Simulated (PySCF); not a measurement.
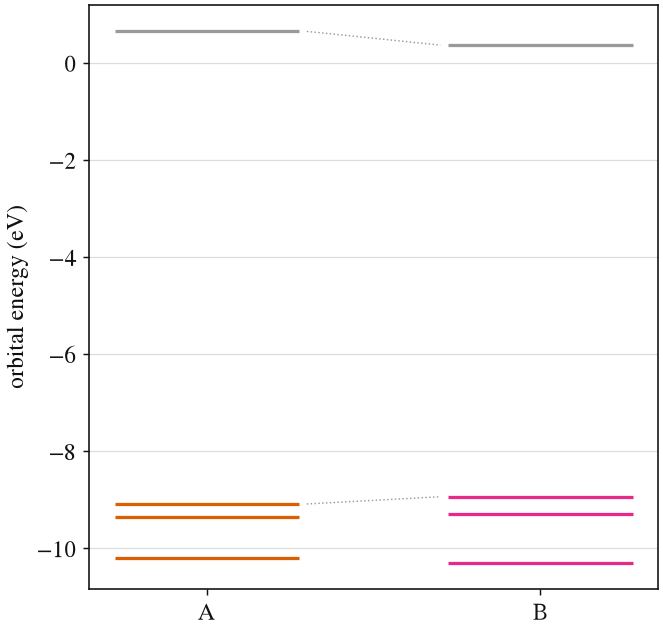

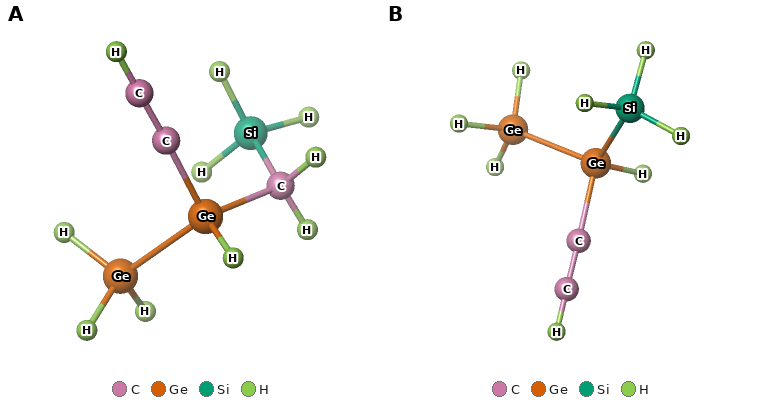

Related molecules: A is C₃H₁₀Ge₂Si, SMILES C#[C][Ge@@H]([GeH3])[CH2][SiH3], singlet; B is C₂H₈Ge₂Si, SMILES C#[C][Ge@H]([SiH3])[GeH3], singlet. Frontier orbital energies, CAM-B3LYP/def2-SVPD with PySCF 2.14.0, at a GFN2-xTB geometry (no frequency check); drawn are at most three filled levels and, in grey, the LUMO with any level within 0.03 eV of it; dotted lines join the HOMOs and the LUMOs.

### What does the change do to the frontier levels?

From A to B the HOMO rises by 0.15 eV and the LUMO falls by 0.28 eV, so the separation goes from 9.74 to 9.30 eV.

Caveats, for all or some of the runs: empty levels above zero depend strongly on the basis; one conformer of a flexible molecule; the tight-binding geometry is rougher than a DFT one and adds to the error.

Of two timed runs behind this (TDDFT CAM-B3LYP/def2-SVPD; inputs of 13 to 16 atoms), the shorter needed 1.7 min of wall time and the longer 2.8 min, on one thread of Arm Neoverse N1. The hosts were shared, so the times are rough.
